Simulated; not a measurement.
# Molecular dynamics, with input and output: GeH4SCl2 (part 1 of 3)

GeH4SCl2, computed with RKS PBE0-D4/def2-SVP.

It belongs to a series of runs on one base structure; here: dynamics from the highest image of the converged band. Figures and captions count atoms from 1; the log counts them from 0 in places.

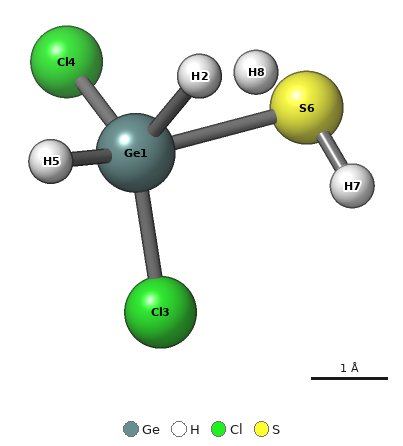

Figure 1. The input geometry (ball-and-stick view, seen at a tilt; atoms are numbered from 1 in the order of the input). Sticks mark near contacts. Bond lengths as drawn: Cl–Ge 2.16 to 2.18 Å, Ge–H 1.55 to 1.83 Å, Ge–S 2.52 Å and H–S 1.35 Å.

Input file:
```yaml
crystal:
  periodic: [false, false, false]
  atoms:
    - { symbol: Ge, position_ang: [0.313626, 0.177951, -0.019116] }
    - { symbol: H, position_ang: [-0.367335, 0.185001, 1.675761] }
    - { symbol: Cl, position_ang: [2.3142, -0.464109, -0.593986] }
    - { symbol: Cl, position_ang: [-0.814999, 1.455719, -1.340731] }
    - { symbol: H, position_ang: [-0.418986, -1.175372, -0.167456] }
    - { symbol: S, position_ang: [1.206897, 2.201126, 1.178717] }
    - { symbol: H, position_ang: [2.240261, 1.522804, 1.72912] }
    - { symbol: H, position_ang: [0.135538, 1.056279, 1.784092] }
basis:
  gaussian: { orbitals: def2-SVP }
hamiltonian:
  xc: pbe0
  dispersion: d4
md:
  timestep: 0.5
  n_steps: 200
  ensemble: nve
  temperature: 100.0
  initial_velocities: maxwell_boltzmann
  seed: 10028
```

Machine: 2 threads of Intel Xeon (Granite Rapids), 32 GiB of memory available, shared host.

Launch command:
```bash
dft run input.yaml --threads 2 --pin off --max-ram 3072MiB --backend cpu --events-out ev --progress --plain --runs-dir out
```

What the program printed:
```
Engine: dft, x86_64-unknown-linux-gnu
Functional definition: PBE0
  parameter a = 0.25
  parameter kappa = 0.804
  parameter beta = 0.06672455060314922
  exchange = (1 - a)*pbe_x(kappa = kappa, mu = beta*pi^2/3) + a*exact_x
  correlation = pbe_c(beta = beta)
1068 factors; integrals over basis functions are off by at most 4.4e-4 eV
mean field evaluation 1: about -92425.5004 eV, gradient 2.2e1 eV
mean field evaluation 2: about -92424.7694 eV, gradient 3.0e1 eV
mean field evaluation 4: about -92426.4492 eV, gradient 9.2e-1 eV
mean field evaluation 8: about -92426.4654 eV, gradient 1.9e-2 eV
mean field -92426.46539490 eV, -3396.6099543543 hartree, gradient 2.9e-5 eV, S^2 0.000000; 0 other end points of the search recorded, 0 dependent functions left out
the calculation of the forces begins
reference -92426.46541852 eV, -3396.6099552221 hartree; 43, 43 occupied and 63, 63 virtual orbitals, 1068 factors
md step     0: t =     0.00 fs  T =   100.0 K  F+E_penalty+E_count = -92426.68883046 eV  E_kin = 0.077556 eV  conserved = -92426.61127446 eV  (25 SCF iters)
these checks for a lower state are left out or cut short: starts, cluster_reference, orbital_swaps, neighbouring_geometries, increment
1068 factors; integrals over basis functions are off by at most 4.4e-4 eV
mean field evaluation 16: about -92426.4500 eV, gradient 5.0e-1 eV
mean field -92426.46464767 eV, -3396.6099268939 hartree, gradient 9.2e-6 eV, S^2 0.000000; 0 other end points of the search recorded, 0 dependent functions left out
the calculation of the forces begins
reference -92426.46467129 eV, -3396.6099277622 hartree; 43, 43 occupied and 63, 63 virtual orbitals, 1068 factors
md step     1: t =     0.50 fs  T =    99.3 K  F+E_penalty+E_count = -92426.68825273 eV  E_kin = 0.076982 eV  conserved = -92426.61127051 eV  (26 SCF iters)
[... from here on the SCF iterations and repeated set-up lines of each step are left out, up to the last step ...]
md step     2: t =     1.00 fs  T =    97.7 K  F+E_penalty+E_count = -92426.68706149 eV  E_kin = 0.075807 eV  conserved = -92426.61125430 eV  (26 SCF iters)
md step     3: t =     1.50 fs  T =    95.8 K  F+E_penalty+E_count = -92426.68551958 eV  E_kin = 0.074291 eV  conserved = -92426.61122887 eV  (26 SCF iters)
md step     4: t =     2.00 fs  T =    93.9 K  F+E_penalty+E_count = -92426.68403814 eV  E_kin = 0.072840 eV  conserved = -92426.61119789 eV  (26 SCF iters)
md step     5: t =     2.50 fs  T =    92.8 K  F+E_penalty+E_count = -92426.68311418 eV  E_kin = 0.071948 eV  conserved = -92426.61116604 eV  (26 SCF iters)
md step     6: t =     3.00 fs  T =    93.0 K  F+E_penalty+E_count = -92426.68326032 eV  E_kin = 0.072123 eV  conserved = -92426.61113684 eV  (26 SCF iters)
md step     7: t =     3.50 fs  T =    95.2 K  F+E_penalty+E_count = -92426.68495149 eV  E_kin = 0.073840 eV  conserved = -92426.61111154 eV  (26 SCF iters)
md step     8: t =     4.00 fs  T =    99.9 K  F+E_penalty+E_count = -92426.68860548 eV  E_kin = 0.077517 eV  conserved = -92426.61108894 eV  (25 SCF iters)
md step     9: t =     4.50 fs  T =   107.7 K  F+E_penalty+E_count = -92426.69460365 eV  E_kin = 0.083538 eV  conserved = -92426.61106567 eV  (30 SCF iters)
md step    10: t =     5.00 fs  T =   119.0 K  F+E_penalty+E_count = -92426.70334466 eV  E_kin = 0.092307 eV  conserved = -92426.61103761 eV  (30 SCF iters)
md step    11: t =     5.50 fs  T =   134.5 K  F+E_penalty+E_count = -92426.71531133 eV  E_kin = 0.104309 eV  conserved = -92426.61100203 eV  (30 SCF iters)
md step    12: t =     6.00 fs  T =   154.9 K  F+E_penalty+E_count = -92426.73112217 eV  E_kin = 0.120164 eV  conserved = -92426.61095817 eV  (30 SCF iters)
md step    13: t =     6.50 fs  T =   181.3 K  F+E_penalty+E_count = -92426.75154570 eV  E_kin = 0.140636 eV  conserved = -92426.61091016 eV  (30 SCF iters)
md step    14: t =     7.00 fs  T =   214.8 K  F+E_penalty+E_count = -92426.77745043 eV  E_kin = 0.166583 eV  conserved = -92426.61086746 eV  (30 SCF iters)
md step    15: t =     7.50 fs  T =   256.4 K  F+E_penalty+E_count = -92426.80967512 eV  E_kin = 0.198830 eV  conserved = -92426.61084492 eV  (30 SCF iters)
md step    16: t =     8.00 fs  T =   306.8 K  F+E_penalty+E_count = -92426.84881115 eV  E_kin = 0.237946 eV  conserved = -92426.61086528 eV  (30 SCF iters)
md step    17: t =     8.50 fs  T =   366.1 K  F+E_penalty+E_count = -92426.89488991 eV  E_kin = 0.283935 eV  conserved = -92426.61095441 eV  (27 SCF iters)
md step    18: t =     9.00 fs  T =   433.1 K  F+E_penalty+E_count = -92426.94701867 eV  E_kin = 0.335882 eV  conserved = -92426.61113620 eV  (30 SCF iters, 3 dispersion substeps)
md step    19: t =     9.50 fs  T =   505.0 K  F+E_penalty+E_count = -92427.00305230 eV  E_kin = 0.391632 eV  conserved = -92426.61142027 eV  (29 SCF iters, 3 dispersion substeps)
md step    20: t =    10.00 fs  T =   577.3 K  F+E_penalty+E_count = -92427.05950938 eV  E_kin = 0.447729 eV  conserved = -92426.61178040 eV  (29 SCF iters, 3 dispersion substeps)
md step    21: t =    10.50 fs  T =   644.5 K  F+E_penalty+E_count = -92427.11199794 eV  E_kin = 0.499860 eV  conserved = -92426.61213788 eV  (29 SCF iters, 3 dispersion substeps)
md step    22: t =    11.00 fs  T =   701.4 K  F+E_penalty+E_count = -92427.15637541 eV  E_kin = 0.544006 eV  conserved = -92426.61236939 eV  (29 SCF iters, 3 dispersion substeps)
md step    23: t =    11.50 fs  T =   745.5 K  F+E_penalty+E_count = -92427.19050981 eV  E_kin = 0.578157 eV  conserved = -92426.61235271 eV  (28 SCF iters, 3 dispersion substeps)
md step    24: t =    12.00 fs  T =   778.6 K  F+E_penalty+E_count = -92427.21590892 eV  E_kin = 0.603846 eV  conserved = -92426.61206319 eV  (28 SCF iters, 3 dispersion substeps)
md step    25: t =    12.50 fs  T =   807.5 K  F+E_penalty+E_count = -92427.23792646 eV  E_kin = 0.626292 eV  conserved = -92426.61163458 eV  (27 SCF iters, 3 dispersion substeps)
md step    26: t =    13.00 fs  T =   841.2 K  F+E_penalty+E_count = -92427.26369820 eV  E_kin = 0.652384 eV  conserved = -92426.61131468 eV  (27 SCF iters, 3 dispersion substeps)
md step    27: t =    13.50 fs  T =   886.1 K  F+E_penalty+E_count = -92427.29855599 eV  E_kin = 0.687259 eV  conserved = -92426.61129686 eV  (27 SCF iters, 3 dispersion substeps)
md step    28: t =    14.00 fs  T =   943.5 K  F+E_penalty+E_count = -92427.34330339 eV  E_kin = 0.731733 eV  conserved = -92426.61156990 eV  (28 SCF iters, 3 dispersion substeps)
md step    29: t =    14.50 fs  T =  1008.9 K  F+E_penalty+E_count = -92427.39439207 eV  E_kin = 0.782449 eV  conserved = -92426.61194315 eV  (28 SCF iters, 3 dispersion substeps)
md step    30: t =    15.00 fs  T =  1075.9 K  F+E_penalty+E_count = -92427.44662229 eV  E_kin = 0.834400 eV  conserved = -92426.61222219 eV  (28 SCF iters, 3 dispersion substeps)
md step    31: t =    15.50 fs  T =  1139.3 K  F+E_penalty+E_count = -92427.49596432 eV  E_kin = 0.883621 eV  conserved = -92426.61234347 eV  (28 SCF iters, 3 dispersion substeps)
md step    32: t =    16.00 fs  T =  1196.8 K  F+E_penalty+E_count = -92427.54056301 eV  E_kin = 0.928196 eV  conserved = -92426.61236724 eV  (28 SCF iters, 3 dispersion substeps)
md step    33: t =    16.50 fs  T =  1247.6 K  F+E_penalty+E_count = -92427.57996887 eV  E_kin = 0.967590 eV  conserved = -92426.61237922 eV  (28 SCF iters, 3 dispersion substeps)
md step    34: t =    17.00 fs  T =  1291.4 K  F+E_penalty+E_count = -92427.61394820 eV  E_kin = 1.001537 eV  conserved = -92426.61241133 eV  (28 SCF iters, 3 dispersion substeps)
md step    35: t =    17.50 fs  T =  1327.5 K  F+E_penalty+E_count = -92427.64199358 eV  E_kin = 1.029554 eV  conserved = -92426.61243933 eV  (28 SCF iters, 3 dispersion substeps)
md step    36: t =    18.00 fs  T =  1355.4 K  F+E_penalty+E_count = -92427.66365128 eV  E_kin = 1.051233 eV  conserved = -92426.61241872 eV  (28 SCF iters, 3 dispersion substeps)
md step    37: t =    18.50 fs  T =  1375.6 K  F+E_penalty+E_count = -92427.67914892 eV  E_kin = 1.066824 eV  conserved = -92426.61232524 eV  (26 SCF iters, 3 dispersion substeps)
md step    38: t =    19.00 fs  T =  1389.4 K  F+E_penalty+E_count = -92427.68976428 eV  E_kin = 1.077597 eV  conserved = -92426.61216686 eV  (28 SCF iters, 3 dispersion substeps)
md step    39: t =    19.50 fs  T =  1399.9 K  F+E_penalty+E_count = -92427.69771875 eV  E_kin = 1.085742 eV  conserved = -92426.61197724 eV  (28 SCF iters, 3 dispersion substeps)
md step    40: t =    20.00 fs  T =  1410.4 K  F+E_penalty+E_count = -92427.70568324 eV  E_kin = 1.093884 eV  conserved = -92426.61179953 eV  (28 SCF iters, 3 dispersion substeps)
md step    41: t =    20.50 fs  T =  1424.1 K  F+E_penalty+E_count = -92427.71612115 eV  E_kin = 1.104447 eV  conserved = -92426.61167452 eV  (28 SCF iters, 3 dispersion substeps)
md step    42: t =    21.00 fs  T =  1442.9 K  F+E_penalty+E_count = -92427.73066059 eV  E_kin = 1.119027 eV  conserved = -92426.61163323 eV  (28 SCF iters, 3 dispersion substeps)
md step    43: t =    21.50 fs  T =  1467.2 K  F+E_penalty+E_count = -92427.74961971 eV  E_kin = 1.137931 eV  conserved = -92426.61168877 eV  (28 SCF iters, 3 dispersion substeps)
md step    44: t =    22.00 fs  T =  1495.6 K  F+E_penalty+E_count = -92427.77178593 eV  E_kin = 1.159952 eV  conserved = -92426.61183442 eV  (28 SCF iters, 3 dispersion substeps)
md step    45: t =    22.50 fs  T =  1524.7 K  F+E_penalty+E_count = -92427.79453084 eV  E_kin = 1.182496 eV  conserved = -92426.61203503 eV  (29 SCF iters, 3 dispersion substeps)
md step    46: t =    23.00 fs  T =  1550.0 K  F+E_penalty+E_count = -92427.81435510 eV  E_kin = 1.202127 eV  conserved = -92426.61222821 eV  (28 SCF iters, 3 dispersion substeps)
md step    47: t =    23.50 fs  T =  1567.3 K  F+E_penalty+E_count = -92427.82787258 eV  E_kin = 1.215550 eV  conserved = -92426.61232258 eV  (27 SCF iters, 3 dispersion substeps)
md step    48: t =    24.00 fs  T =  1574.3 K  F+E_penalty+E_count = -92427.83316762 eV  E_kin = 1.220939 eV  conserved = -92426.61222850 eV  (28 SCF iters, 3 dispersion substeps)
md step    49: t =    24.50 fs  T =  1572.1 K  F+E_penalty+E_count = -92427.83113197 eV  E_kin = 1.219229 eV  conserved = -92426.61190291 eV  (27 SCF iters, 3 dispersion substeps)
md step    50: t =    25.00 fs  T =  1566.2 K  F+E_penalty+E_count = -92427.82607059 eV  E_kin = 1.214662 eV  conserved = -92426.61140853 eV  (27 SCF iters, 3 dispersion substeps)
md step    51: t =    25.50 fs  T =  1565.1 K  F+E_penalty+E_count = -92427.82474611 eV  E_kin = 1.213813 eV  conserved = -92426.61093326 eV  (27 SCF iters, 3 dispersion substeps)
md step    52: t =    26.00 fs  T =  1576.8 K  F+E_penalty+E_count = -92427.83365410 eV  E_kin = 1.222931 eV  conserved = -92426.61072298 eV  (28 SCF iters, 3 dispersion substeps)
md step    53: t =    26.50 fs  T =  1604.8 K  F+E_penalty+E_count = -92427.85556172 eV  E_kin = 1.244629 eV  conserved = -92426.61093282 eV  (28 SCF iters, 3 dispersion substeps)
md step    54: t =    27.00 fs  T =  1645.0 K  F+E_penalty+E_count = -92427.88731617 eV  E_kin = 1.275795 eV  conserved = -92426.61152163 eV  (28 SCF iters, 3 dispersion substeps)
md step    55: t =    27.50 fs  T =  1686.7 K  F+E_penalty+E_count = -92427.92043718 eV  E_kin = 1.308162 eV  conserved = -92426.61227481 eV  (28 SCF iters, 3 dispersion substeps)
md step    56: t =    28.00 fs  T =  1716.6 K  F+E_penalty+E_count = -92427.94424169 eV  E_kin = 1.331322 eV  conserved = -92426.61291971 eV  (25 SCF iters, 3 dispersion substeps)
md step    57: t =    28.50 fs  T =  1723.3 K  F+E_penalty+E_count = -92427.94979634 eV  E_kin = 1.336542 eV  conserved = -92426.61325471 eV  (29 SCF iters, 3 dispersion substeps)
md step    58: t =    29.00 fs  T =  1701.6 K  F+E_penalty+E_count = -92427.93291878 eV  E_kin = 1.319724 eV  conserved = -92426.61319473 eV  (29 SCF iters, 3 dispersion substeps)
md step    59: t =    29.50 fs  T =  1653.9 K  F+E_penalty+E_count = -92427.89547154 eV  E_kin = 1.282711 eV  conserved = -92426.61276064 eV  (29 SCF iters, 3 dispersion substeps)
md step    60: t =    30.00 fs  T =  1589.8 K  F+E_penalty+E_count = -92427.84501630 eV  E_kin = 1.232958 eV  conserved = -92426.61205841 eV  (29 SCF iters, 3 dispersion substeps)
md step    61: t =    30.50 fs  T =  1523.9 K  F+E_penalty+E_count = -92427.79311238 eV  E_kin = 1.181846 eV  conserved = -92426.61126627 eV  (29 SCF iters, 3 dispersion substeps)
md step    62: t =    31.00 fs  T =  1472.4 K  F+E_penalty+E_count = -92427.75252922 eV  E_kin = 1.141931 eV  conserved = -92426.61059862 eV  (29 SCF iters, 3 dispersion substeps)
md step    63: t =    31.50 fs  T =  1448.9 K  F+E_penalty+E_count = -92427.73393437 eV  E_kin = 1.123692 eV  conserved = -92426.61024258 eV  (29 SCF iters, 3 dispersion substeps)
md step    64: t =    32.00 fs  T =  1460.6 K  F+E_penalty+E_count = -92427.74305686 eV  E_kin = 1.132777 eV  conserved = -92426.61027941 eV  (29 SCF iters, 3 dispersion substeps)
md step    65: t =    32.50 fs  T =  1507.0 K  F+E_penalty+E_count = -92427.77944379 eV  E_kin = 1.168791 eV  conserved = -92426.61065318 eV  (29 SCF iters, 3 dispersion substeps)
md step    66: t =    33.00 fs  T =  1580.9 K  F+E_penalty+E_count = -92427.83726540 eV  E_kin = 1.226053 eV  conserved = -92426.61121200 eV  (29 SCF iters, 3 dispersion substeps)
md step    67: t =    33.50 fs  T =  1670.8 K  F+E_penalty+E_count = -92427.90758205 eV  E_kin = 1.295791 eV  conserved = -92426.61179112 eV  (29 SCF iters, 3 dispersion substeps)
md step    68: t =    34.00 fs  T =  1764.6 K  F+E_penalty+E_count = -92427.98085875 eV  E_kin = 1.368576 eV  conserved = -92426.61228231 eV  (29 SCF iters, 3 dispersion substeps)
md step    69: t =    34.50 fs  T =  1851.6 K  F+E_penalty+E_count = -92428.04871130 eV  E_kin = 1.436060 eV  conserved = -92426.61265108 eV  (29 SCF iters, 3 dispersion substeps)
md step    70: t =    35.00 fs  T =  1923.4 K  F+E_penalty+E_count = -92428.10459696 eV  E_kin = 1.491691 eV  conserved = -92426.61290552 eV  (29 SCF iters, 3 dispersion substeps)
md step    71: t =    35.50 fs  T =  1973.8 K  F+E_penalty+E_count = -92428.14383559 eV  E_kin = 1.530781 eV  conserved = -92426.61305489 eV  (29 SCF iters, 3 dispersion substeps)
md step    72: t =    36.00 fs  T =  1999.2 K  F+E_penalty+E_count = -92428.16358541 eV  E_kin = 1.550511 eV  conserved = -92426.61307488 eV  (29 SCF iters, 3 dispersion substeps)
md step    73: t =    36.50 fs  T =  1999.0 K  F+E_penalty+E_count = -92428.16326336 eV  E_kin = 1.550359 eV  conserved = -92426.61290390 eV  (29 SCF iters, 3 dispersion substeps)
md step    74: t =    37.00 fs  T =  1976.6 K  F+E_penalty+E_count = -92428.14544778 eV  E_kin = 1.532972 eV  conserved = -92426.61247619 eV  (25 SCF iters, 3 dispersion substeps)
md step    75: t =    37.50 fs  T =  1940.4 K  F+E_penalty+E_count = -92428.11672753 eV  E_kin = 1.504929 eV  conserved = -92426.61179814 eV  (29 SCF iters, 3 dispersion substeps)
md step    76: t =    38.00 fs  T =  1903.7 K  F+E_penalty+E_count = -92428.08745969 eV  E_kin = 1.476450 eV  conserved = -92426.61100938 eV  (29 SCF iters, 3 dispersion substeps)
md step    77: t =    38.50 fs  T =  1881.5 K  F+E_penalty+E_count = -92428.06956556 eV  E_kin = 1.459194 eV  conserved = -92426.61037155 eV  (29 SCF iters, 3 dispersion substeps)
md step    78: t =    39.00 fs  T =  1885.7 K  F+E_penalty+E_count = -92428.07260954 eV  E_kin = 1.462464 eV  conserved = -92426.61014524 eV  (29 SCF iters, 3 dispersion substeps)
md step    79: t =    39.50 fs  T =  1920.6 K  F+E_penalty+E_count = -92428.09999487 eV  E_kin = 1.489575 eV  conserved = -92426.61042008 eV  (29 SCF iters, 3 dispersion substeps)
md step    80: t =    40.00 fs  T =  1981.3 K  F+E_penalty+E_count = -92428.14765072 eV  E_kin = 1.536597 eV  conserved = -92426.61105378 eV  (29 SCF iters, 3 dispersion substeps)
md step    81: t =    40.50 fs  T =  2055.7 K  F+E_penalty+E_count = -92428.20607420 eV  E_kin = 1.594299 eV  conserved = -92426.61177481 eV  (29 SCF iters, 3 dispersion substeps)
md step    82: t =    41.00 fs  T =  2130.0 K  F+E_penalty+E_count = -92428.26429218 eV  E_kin = 1.651940 eV  conserved = -92426.61235201 eV  (29 SCF iters, 3 dispersion substeps)
md step    83: t =    41.50 fs  T =  2192.8 K  F+E_penalty+E_count = -92428.31335063 eV  E_kin = 1.700664 eV  conserved = -92426.61268658 eV  (29 SCF iters, 3 dispersion substeps)
md step    84: t =    42.00 fs  T =  2237.2 K  F+E_penalty+E_count = -92428.34791940 eV  E_kin = 1.735120 eV  conserved = -92426.61279980 eV  (29 SCF iters, 3 dispersion substeps)
md step    85: t =    42.50 fs  T =  2260.8 K  F+E_penalty+E_count = -92428.36613006 eV  E_kin = 1.753366 eV  conserved = -92426.61276403 eV  (29 SCF iters, 3 dispersion substeps)
md step    86: t =    43.00 fs  T =  2264.1 K  F+E_penalty+E_count = -92428.36860285 eV  E_kin = 1.755959 eV  conserved = -92426.61264403 eV  (29 SCF iters, 3 dispersion substeps)
md step    87: t =    43.50 fs  T =  2250.1 K  F+E_penalty+E_count = -92428.35753178 eV  E_kin = 1.745077 eV  conserved = -92426.61245454 eV  (29 SCF iters, 3 dispersion substeps)
```

Run time: the PBE0-D4/def2-SVP dynamics run behind this (8 atoms in its input) needed 5.7 min of wall time on 2 threads of Intel Xeon 6975P-C (Granite Rapids). The machine was shared, and the program was a development build.
